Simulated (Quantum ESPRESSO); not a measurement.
# AlP/GaP(110) interfaces, stepped through the in-plane cubic lattice constant, part 9 of 10

What law, if any, do the results for AlP/GaP(110) interfaces follow against the in-plane cubic lattice constant?

Quantum ESPRESSO 7.5; plane-wave DFT, PBE, GBRV ultrasoft pseudopotentials.

So far. Step 19 (Relaxing cell and ions, 5.533 Å):  The last row is no step: it is a fresh SCF in the final cell with a new plane-wave basis, +0 meV from the row before.

The structure was built from a prototype and need not be the compound's stable phase.

**23. Variable-cell relaxation, 5.55 Å**

System of this step: AlP, held at a = 5.55 Å in the (110) plane. It takes space group Imm2 (No. 44, orthorhombic). The conventional cell has a = 3.887 Å, b = 3.924 Å, c = 5.550 Å, α = 90.00°, β = 90.00°, γ = 90.00°. Nearest to Al lie 4 P at 2.39 to 2.40 Å. Nearest to P lie 4 Al at 2.39 to 2.40 Å. Farther neighbours are not listed.

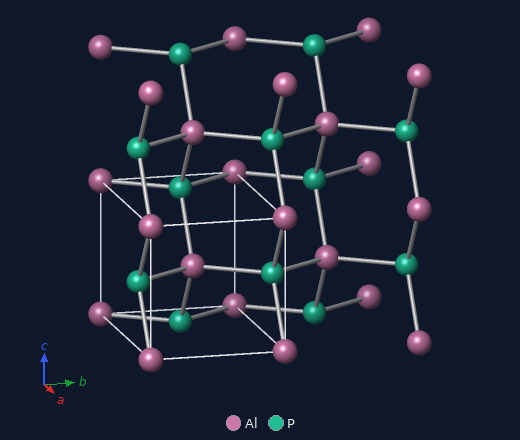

The cell of this step (aluminium pink, phosphorus teal). 1×2×2 cells are drawn. Some periodic images of atoms are drawn too.

m7.first.relax.in reads:

```
&control
  prefix = 'm7.first.relax'
  outdir = './out'
  pseudo_dir = './pseudo'
  nstep = 70
  forc_conv_thr = 0.0004
  calculation = 'vc-relax'
/
&system
  ibrav = 0
  nat = 4
  ntyp = 2
  ecutwfc = 48
  ecutrho = 240
  occupations = 'smearing'
  smearing = 'fd'
  degauss = 0.002
/
&electrons
  conv_thr = 1e-09
  mixing_beta = 0.4
  electron_maxstep = 120
/
&ions
/
&cell
  cell_dofree = 'z'
  press_conv_thr = 0.4
/
ATOMIC_SPECIES
  Al  26.9815  al_pbe_v1.uspp.F.UPF
  P   30.9738  p_pbe_v1.5.uspp.F.UPF
CELL_PARAMETERS angstrom
  5.55000000000000 0.00000000000000 0.00000000000000
  0.00000000000000 3.92444263558534 0.00000000000000
  0.00000000000000 0.00000000000000 3.88716043054728
ATOMIC_POSITIONS crystal
  Al  0.000000000000 0.000000000000 0.000000000000
  P   0.250000000000 0.500000000000 0.000000000000
  Al  0.500000000000 0.500000000000 0.500000000000
  P   0.750000000000 0.000000000000 0.500000000000
K_POINTS automatic
  3 4 4 0 0 0
```

The run is started by

```bash
> OMP_NUM_THREADS=1 mpirun -n 4 pw.x -nk 2 -in m7.first.relax.in > m7.first.relax.out
```

What it wrote:

```text
[banner, memory and clock lines left out]
Program PWSCF v.7.5 starts
[...]
Message from routine setup:
[...]
number of electrons       =        16.00
     number of Kohn-Sham states=           12
     kinetic-energy cutoff     =      48.0000  Ry
     charge density cutoff     =     240.0000  Ry
[...]
number of k points=    18  Fermi-Dirac smearing, width (Ry)=  0.0020
[...]
Dense  grid:    35963 G-vectors     FFT dimensions: (  54,  40,  40)
[...]
Starting wfcs are   16 randomized atomic wfcs
[...]
estimated scf accuracy    <       0.18502374 Ry
[...]
estimated scf accuracy    <       0.02689809 Ry
[...]
estimated scf accuracy    <       0.00454643 Ry
[...]
estimated scf accuracy    <       0.00002419 Ry
[...]
estimated scf accuracy    <       0.00000728 Ry
[...]
estimated scf accuracy    <       0.00000024 Ry
[...]
estimated scf accuracy    <       0.00000009 Ry
[...]
estimated scf accuracy    <          3.4E-09 Ry
[...]
estimated scf accuracy    <          2.1E-09 Ry
[...]
the Fermi energy is     5.4461 ev
!    total energy              =     -44.63059051 Ry
     estimated scf accuracy    <          5.6E-10 Ry
     smearing contrib. (-TS)   =      -0.00000000 Ry
     internal energy E=F+TS    =     -44.63059051 Ry
[...]
one-electron contribution =       6.37963515 Ry
     hartree contribution      =       3.83167307 Ry
     xc contribution           =     -20.41878657 Ry
     ewald contribution        =     -34.42311216 Ry
     convergence has been achieved in  10 iterations
[...]
Total force =     0.005149     Total SCF correction =     0.000018
[...]
estimated scf accuracy    <       0.00000096 Ry
[...]
estimated scf accuracy    <       0.00000018 Ry
[...]
estimated scf accuracy    <       0.00000002 Ry
[...]
the Fermi energy is     5.4403 ev
!    total energy              =     -44.63061194 Ry
     estimated scf accuracy    <          8.7E-10 Ry
     smearing contrib. (-TS)   =      -0.00000000 Ry
     internal energy E=F+TS    =     -44.63061194 Ry
[...]
one-electron contribution =       6.37760026 Ry
     hartree contribution      =       3.83188490 Ry
     xc contribution           =     -20.41840994 Ry
     ewald contribution        =     -34.42168716 Ry
     convergence has been achieved in   4 iterations
[...]
Total force =     0.003098     Total SCF correction =     0.000036
[...]
estimated scf accuracy    <       0.00000096 Ry
[...]
estimated scf accuracy    <       0.00000019 Ry
[...]
estimated scf accuracy    <       0.00000002 Ry
[...]
estimated scf accuracy    <          8.4E-10 Ry
[...]
estimated scf accuracy    <          9.7E-11 Ry
[...]
the Fermi energy is     5.4364 ev
!    total energy              =     -44.63062349 Ry
     estimated scf accuracy    <          5.8E-12 Ry
     smearing contrib. (-TS)   =      -0.00000000 Ry
     internal energy E=F+TS    =     -44.63062349 Ry
[...]
one-electron contribution =       6.37850189 Ry
     hartree contribution      =       3.83164223 Ry
     xc contribution           =     -20.41843292 Ry
     ewald contribution        =     -34.42233469 Ry
     convergence has been achieved in   6 iterations
[...]
Total force =     0.000955     Total SCF correction =     0.000003
[...]
estimated scf accuracy    <       0.00000020 Ry
[...]
estimated scf accuracy    <       0.00000005 Ry
[...]
estimated scf accuracy    <          4.4E-09 Ry
[...]
estimated scf accuracy    <          6.6E-10 Ry
[...]
estimated scf accuracy    <          1.8E-11 Ry
[...]
the Fermi energy is     5.4372 ev
!    total energy              =     -44.63062561 Ry
     estimated scf accuracy    <          7.7E-12 Ry
     smearing contrib. (-TS)   =      -0.00000000 Ry
     internal energy E=F+TS    =     -44.63062561 Ry
[...]
one-electron contribution =       6.38225339 Ry
     hartree contribution      =       3.83097841 Ry
     xc contribution           =     -20.41887817 Ry
     ewald contribution        =     -34.42497924 Ry
     convergence has been achieved in   6 iterations
[...]
Total force =     0.000024     Total SCF correction =     0.000003
[...]
estimated scf accuracy    <       0.00000002 Ry
[...]
estimated scf accuracy    <          6.0E-09 Ry
[...]
estimated scf accuracy    <          2.1E-10 Ry
[...]
estimated scf accuracy    <          1.9E-11 Ry
[...]
the Fermi energy is     5.4396 ev
!    total energy              =     -44.63062622 Ry
     estimated scf accuracy    <          6.3E-13 Ry
     smearing contrib. (-TS)   =      -0.00000000 Ry
     internal energy E=F+TS    =     -44.63062622 Ry
[...]
one-electron contribution =       6.38602754 Ry
     hartree contribution      =       3.83034592 Ry
     xc contribution           =     -20.41936066 Ry
     ewald contribution        =     -34.42763902 Ry
     convergence has been achieved in   5 iterations
[...]
Total force =     0.000188     Total SCF correction =     0.000000
[...]
estimated scf accuracy    <       0.00000003 Ry
[...]
estimated scf accuracy    <          6.0E-09 Ry
[...]
estimated scf accuracy    <          2.5E-10 Ry
[...]
estimated scf accuracy    <          6.1E-11 Ry
[...]
the Fermi energy is     5.4427 ev
!    total energy              =     -44.63062660 Ry
     estimated scf accuracy    <          4.1E-12 Ry
     smearing contrib. (-TS)   =      -0.00000000 Ry
     internal energy E=F+TS    =     -44.63062660 Ry
[...]
one-electron contribution =       6.39014610 Ry
     hartree contribution      =       3.82966443 Ry
     xc contribution           =     -20.41989622 Ry
     ewald contribution        =     -34.43054092 Ry
     convergence has been achieved in   5 iterations
[...]
Total force =     0.000136     Total SCF correction =     0.000000
[...]
number of electrons       =        16.00
     number of Kohn-Sham states=           12
     kinetic-energy cutoff     =      48.0000  Ry
     charge density cutoff     =     240.0000  Ry
[...]
number of k points=    18  Fermi-Dirac smearing, width (Ry)=  0.0020
[...]
Dense  grid:    35931 G-vectors     FFT dimensions: (  54,  40,  40)
[...]
Starting wfcs are   16 randomized atomic wfcs
[...]
estimated scf accuracy    <       0.18956713 Ry
[...]
estimated scf accuracy    <       0.02537817 Ry
[...]
estimated scf accuracy    <       0.00431668 Ry
[...]
estimated scf accuracy    <       0.00001840 Ry
[...]
estimated scf accuracy    <       0.00000742 Ry
[...]
estimated scf accuracy    <       0.00001421 Ry
[...]
estimated scf accuracy    <       0.00000013 Ry
[...]
estimated scf accuracy    <       0.00000005 Ry
[...]
estimated scf accuracy    <          4.9E-09 Ry
[...]
estimated scf accuracy    <          2.7E-10 Ry
[...]
estimated scf accuracy    <          1.5E-10 Ry
[...]
estimated scf accuracy    <          1.3E-11 Ry
[...]
the Fermi energy is     5.3507 ev
!    total energy              =     -44.63062657 Ry
     estimated scf accuracy    <          1.9E-13 Ry
     smearing contrib. (-TS)   =      -0.00000000 Ry
     internal energy E=F+TS    =     -44.63062657 Ry
[...]
one-electron contribution =       6.39014600 Ry
     hartree contribution      =       3.82966453 Ry
     xc contribution           =     -20.41989618 Ry
     ewald contribution        =     -34.43054092 Ry
     convergence has been achieved in  13 iterations
[...]
Total force =     0.000135     Total SCF correction =     0.000000
[...]
```

Wall time 21 s (4 MPI ranks of Arm Neoverse V2, shared host); peak memory 0.34 GiB; 83 s of CPU time.

Little changed from the start: no atom moved by 0.005 Å and no cell edge by 0.1 %.

 The last row is no step: it is a fresh SCF in the final cell with a new plane-wave basis, +0 meV from the row before.

This step gave:

| Item | Value |
| --- | --- |
| free energy | -607.2306 eV |
| Fermi energy | 5.351 eV |

**24. SCF with pw.x, 5.55 Å**

m7.first.bulk.in reads:

```
&control
  prefix = 'm7.first.bulk'
  outdir = './out'
  pseudo_dir = './pseudo'
  calculation = 'scf'
  tprnfor = .true.
/
&system
  ibrav = 0
  nat = 4
  ntyp = 2
  ecutwfc = 40
  ecutrho = 200
  occupations = 'smearing'
  smearing = 'fd'
  degauss = 0.002
  nbnd = 12
/
&electrons
  conv_thr = 1e-09
  mixing_beta = 0.4
  electron_maxstep = 120
/
ATOMIC_SPECIES
  Al  26.9815  al_pbe_v1.uspp.F.UPF
  P   30.9738  p_pbe_v1.5.uspp.F.UPF
CELL_PARAMETERS angstrom
  5.55000000000000 0.00000000000000 0.00000000000000
  0.00000000000000 3.92444263600000 0.00000000000000
  0.00000000000000 0.00000000000000 3.88487084000000
ATOMIC_POSITIONS crystal
  Al  0.000700012500 0.000000000000 0.000000000000
  P   0.249299952200 0.500000000000 0.000000000000
  Al  0.500700009000 0.500000000000 0.500000000000
  P   0.749300026300 0.000000000000 0.500000000000
K_POINTS automatic
  6 8 8 0 0 0
```

The run is started by

```bash
> OMP_NUM_THREADS=1 mpirun -n 4 pw.x -nk 4 -in m7.first.bulk.in > m7.first.bulk.out
```

What it wrote:

```text
[banner, memory and clock lines left out]
Program PWSCF v.7.5 starts
[...]
Message from routine setup:
[...]
number of electrons       =        16.00
     number of Kohn-Sham states=           12
     kinetic-energy cutoff     =      40.0000  Ry
     charge density cutoff     =     200.0000  Ry
[...]
number of k points=   100  Fermi-Dirac smearing, width (Ry)=  0.0020
[...]
Dense  grid:    27263 G-vectors     FFT dimensions: (  48,  36,  36)
[...]
Starting wfcs are   16 randomized atomic wfcs
[...]
estimated scf accuracy    <       0.18110197 Ry
[...]
estimated scf accuracy    <       0.02615054 Ry
[...]
estimated scf accuracy    <       0.00446238 Ry
[...]
estimated scf accuracy    <       0.00002213 Ry
[...]
estimated scf accuracy    <       0.00000623 Ry
[...]
estimated scf accuracy    <       0.00000070 Ry
[...]
estimated scf accuracy    <       0.00000027 Ry
[...]
estimated scf accuracy    <       0.00000001 Ry
[...]
the Fermi energy is     5.4357 ev
!    total energy              =     -44.63521745 Ry
     estimated scf accuracy    <          8.4E-10 Ry
     smearing contrib. (-TS)   =      -0.00000000 Ry
     internal energy E=F+TS    =     -44.63521745 Ry
[...]
one-electron contribution =       6.39412010 Ry
     hartree contribution      =       3.81591865 Ry
     xc contribution           =     -20.41471528 Ry
     ewald contribution        =     -34.43054092 Ry
     convergence has been achieved in   9 iterations
[...]
Total force =     0.000083     Total SCF correction =     0.000009
[...]
```

Wall time 11 s (4 MPI ranks); peak memory 0.35 GiB; 42 s of CPU time.

Numbers from this step:

- free energy: -607.2931 eV
- Fermi energy: 5.436 eV
- valence top, on the run's zero: 4.696 eV
- conduction bottom, on the run's zero: 6.296 eV
- gap by band count: 1.600 eV

**25. Variable-cell relaxation, 5.55 Å**

System of this step: GaP, held at a = 5.55 Å in the (110) plane. It takes space group Imm2 (No. 44, orthorhombic). Conventional cell: a = 3.887 Å, b = 3.924 Å, c = 5.550 Å, α = 90.00°, β = 90.00°, γ = 90.00°. Ga has 4 P at 2.39 to 2.40 Å nearest. Nearest to P lie 4 Ga at 2.39 to 2.40 Å. Farther neighbours are not listed.

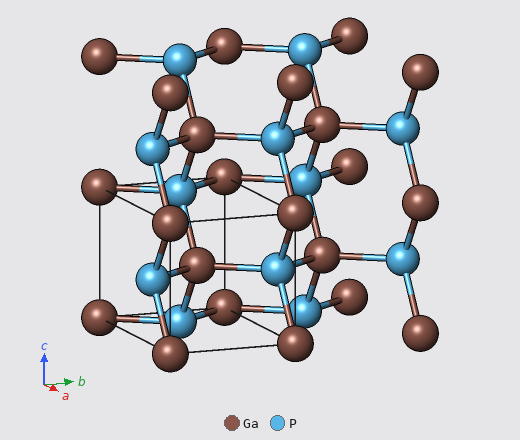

The cell of this step (gallium brown, phosphorus blue). 1×2×2 cells are drawn. Some periodic images of atoms are drawn too.

m7.relax.in reads:

```
&control
  prefix = 'm7.relax'
  outdir = './out'
  pseudo_dir = './pseudo'
  nstep = 70
  forc_conv_thr = 0.0004
  calculation = 'vc-relax'
/
&system
  ibrav = 0
  nat = 4
  ntyp = 2
  ecutwfc = 48
  ecutrho = 240
  occupations = 'smearing'
  smearing = 'fd'
  degauss = 0.002
/
&electrons
  conv_thr = 1e-09
  mixing_beta = 0.4
  electron_maxstep = 120
/
&ions
/
&cell
  cell_dofree = 'z'
  press_conv_thr = 0.4
/
ATOMIC_SPECIES
  Ga  69.7230  ga_pbe_v1.4.uspp.F.UPF
  P   30.9738  p_pbe_v1.5.uspp.F.UPF
CELL_PARAMETERS angstrom
  5.55000000000000 0.00000000000000 0.00000000000000
  0.00000000000000 3.92444263558534 0.00000000000000
  0.00000000000000 0.00000000000000 3.88716043054728
ATOMIC_POSITIONS crystal
  Ga  0.000000000000 0.000000000000 0.000000000000
  P   0.250000000000 0.500000000000 0.000000000000
  Ga  0.500000000000 0.500000000000 0.500000000000
  P   0.750000000000 0.000000000000 0.500000000000
K_POINTS automatic
  3 4 4 0 0 0
```

The run is started by

```bash
> OMP_NUM_THREADS=1 mpirun -n 4 pw.x -nk 2 -in m7.relax.in > m7.relax.out
```

What it wrote:

```text
[banner, memory and clock lines left out]
Program PWSCF v.7.5 starts
[...]
Message from routine setup:
[...]
number of electrons       =        48.00
     number of Kohn-Sham states=           29
     kinetic-energy cutoff     =      48.0000  Ry
     charge density cutoff     =     240.0000  Ry
[...]
number of k points=    18  Fermi-Dirac smearing, width (Ry)=  0.0020
[...]
Dense  grid:    35963 G-vectors     FFT dimensions: (  54,  40,  40)
[...]
Starting wfcs are   32 randomized atomic wfcs
[...]
estimated scf accuracy    <      13.99987042 Ry
[...]
estimated scf accuracy    <       1.78483775 Ry
[...]
estimated scf accuracy    <       0.19289816 Ry
[...]
estimated scf accuracy    <       0.00422565 Ry
[...]
estimated scf accuracy    <       0.00057331 Ry
[...]
estimated scf accuracy    <       0.00034913 Ry
[...]
estimated scf accuracy    <       0.00000878 Ry
[...]
estimated scf accuracy    <       0.00000436 Ry
[...]
estimated scf accuracy    <       0.00000013 Ry
[...]
estimated scf accuracy    <       0.00000004 Ry
[...]
estimated scf accuracy    <       0.00000001 Ry
[...]
the Fermi energy is     7.8499 ev
!    total energy              =    -861.84012338 Ry
     estimated scf accuracy    <          8.1E-11 Ry
     smearing contrib. (-TS)   =      -0.00000000 Ry
     internal energy E=F+TS    =    -861.84012338 Ry
[...]
one-electron contribution =    -802.31102480 Ry
     hartree contribution      =     417.09843630 Ry
     xc contribution           =    -108.92522287 Ry
     ewald contribution        =    -367.70231201 Ry
     convergence has been achieved in  12 iterations
[...]
Total force =     0.004578     Total SCF correction =     0.000008
[...]
estimated scf accuracy    <       0.00000038 Ry
[...]
estimated scf accuracy    <       0.00000009 Ry
[...]
estimated scf accuracy    <          6.8E-09 Ry
[...]
the Fermi energy is     7.8497 ev
!    total energy              =    -861.84014046 Ry
     estimated scf accuracy    <          9.8E-11 Ry
     smearing contrib. (-TS)   =      -0.00000000 Ry
     internal energy E=F+TS    =    -861.84014046 Ry
[...]
one-electron contribution =    -802.30882511 Ry
     hartree contribution      =     417.09728196 Ry
     xc contribution           =    -108.92516302 Ry
     ewald contribution        =    -367.70343429 Ry
     convergence has been achieved in   4 iterations
[...]
Total force =     0.002905     Total SCF correction =     0.000063
[...]
estimated scf accuracy    <       0.00000042 Ry
[...]
estimated scf accuracy    <       0.00000011 Ry
[...]
estimated scf accuracy    <          6.8E-09 Ry
[...]
estimated scf accuracy    <          9.1E-11 Ry
[...]
estimated scf accuracy    <          3.3E-11 Ry
[...]
the Fermi energy is     7.8529 ev
!    total energy              =    -861.84015118 Ry
     estimated scf accuracy    <          4.7E-12 Ry
     smearing contrib. (-TS)   =      -0.00000000 Ry
     internal energy E=F+TS    =    -861.84015118 Ry
[...]
one-electron contribution =    -802.26815339 Ry
     hartree contribution      =     417.08076073 Ry
     xc contribution           =    -108.92549356 Ry
     ewald contribution        =    -367.72726495 Ry
     convergence has been achieved in   6 iterations
[...]
Total force =     0.001135     Total SCF correction =     0.000019
[...]
estimated scf accuracy    <       0.00000026 Ry
[...]
estimated scf accuracy    <       0.00000007 Ry
[...]
estimated scf accuracy    <          4.0E-09 Ry
[...]
estimated scf accuracy    <          3.2E-10 Ry
[...]
estimated scf accuracy    <          2.2E-11 Ry
[...]
the Fermi energy is     7.8591 ev
!    total energy              =    -861.84015441 Ry
     estimated scf accuracy    <          2.4E-12 Ry
     smearing contrib. (-TS)   =      -0.00000000 Ry
     internal energy E=F+TS    =    -861.84015441 Ry
[...]
one-electron contribution =    -802.19327129 Ry
     hartree contribution      =     417.05057371 Ry
     xc contribution           =    -108.92618453 Ry
     ewald contribution        =    -367.77127230 Ry
     convergence has been achieved in   6 iterations
[...]
Total force =     0.000135     Total SCF correction =     0.000009
[...]
estimated scf accuracy    <       0.00000002 Ry
[...]
estimated scf accuracy    <          3.0E-09 Ry
[...]
estimated scf accuracy    <          2.7E-10 Ry
[...]
estimated scf accuracy    <          5.4E-11 Ry
[...]
the Fermi energy is     7.8628 ev
!    total energy              =    -861.84015493 Ry
     estimated scf accuracy    <          3.8E-12 Ry
     smearing contrib. (-TS)   =      -0.00000000 Ry
     internal energy E=F+TS    =    -861.84015493 Ry
[...]
one-electron contribution =    -802.14985781 Ry
     hartree contribution      =     417.03316340 Ry
     xc contribution           =    -108.92661295 Ry
     ewald contribution        =    -367.79684757 Ry
     convergence has been achieved in   5 iterations
[...]
Total force =     0.000221     Total SCF correction =     0.000009
[...]
estimated scf accuracy    <       0.00000002 Ry
[...]
estimated scf accuracy    <          3.2E-09 Ry
[...]
estimated scf accuracy    <          2.1E-10 Ry
[...]
estimated scf accuracy    <          5.6E-11 Ry
[...]
the Fermi energy is     7.8668 ev
!    total energy              =    -861.84015529 Ry
     estimated scf accuracy    <          4.3E-12 Ry
     smearing contrib. (-TS)   =      -0.00000000 Ry
     internal energy E=F+TS    =    -861.84015529 Ry
[...]
one-electron contribution =    -802.10236673 Ry
     hartree contribution      =     417.01413633 Ry
     xc contribution           =    -108.92708665 Ry
     ewald contribution        =    -367.82483824 Ry
     convergence has been achieved in   5 iterations
[...]
Total force =     0.000105     Total SCF correction =     0.000004
[...]
number of electrons       =        48.00
     number of Kohn-Sham states=           29
     kinetic-energy cutoff     =      48.0000  Ry
     charge density cutoff     =     240.0000  Ry
[...]
number of k points=    18  Fermi-Dirac smearing, width (Ry)=  0.0020
[...]
Dense  grid:    35923 G-vectors     FFT dimensions: (  54,  40,  40)
[...]
Starting wfcs are   32 randomized atomic wfcs
[...]
estimated scf accuracy    <      15.22530458 Ry
[...]
estimated scf accuracy    <       2.20617368 Ry
[...]
estimated scf accuracy    <       0.25179497 Ry
[...]
estimated scf accuracy    <       0.00368610 Ry
[...]
estimated scf accuracy    <       0.00068333 Ry
[...]
estimated scf accuracy    <       0.00051174 Ry
[...]
estimated scf accuracy    <       0.00000390 Ry
[...]
estimated scf accuracy    <       0.00000363 Ry
[...]
estimated scf accuracy    <       0.00000005 Ry
[...]
estimated scf accuracy    <          9.3E-09 Ry
[...]
estimated scf accuracy    <          5.9E-09 Ry
[...]
estimated scf accuracy    <          4.8E-11 Ry
[...]
estimated scf accuracy    <          1.3E-11 Ry
[...]
the Fermi energy is     7.8590 ev
!    total energy              =    -861.84014429 Ry
     estimated scf accuracy    <          8.6E-13 Ry
     smearing contrib. (-TS)   =      -0.00000000 Ry
     internal energy E=F+TS    =    -861.84014429 Ry
[...]
one-electron contribution =    -802.10236617 Ry
     hartree contribution      =     417.01414823 Ry
     xc contribution           =    -108.92708811 Ry
     ewald contribution        =    -367.82483824 Ry
     convergence has been achieved in  14 iterations
[...]
Total force =     0.000107     Total SCF correction =     0.000001
[...]
```

It took 50 s on 4 MPI ranks; peak memory 0.37 GiB.

Little changed from the start: no atom moved by 0.005 Å and no cell edge by 0.1 %.

 The last row is no step: it is a fresh SCF in the final cell with a new plane-wave basis, +0 meV from the row before.

This step gave:

```
free energy  : -11725.9325 eV
Fermi energy : 7.859 eV
```

(Continued in part 10 of 10.)

[Logs are printed without paths, hosts, clocks, repeated set-up lines and the standing remarks that a program may print on its own settings, such as how far it seeks lower states.]

[Hosts, paths, dates, database ids (printed as entryN), source tags and the programs' standing remarks are cut or masked in the printed files.]

[Maps of the electrostatic potential energy from the unnamed code leave out the sawtooth potential of an applied field or a dipole correction, so their vacuum need not be flat; planar profiles and work functions include it.]
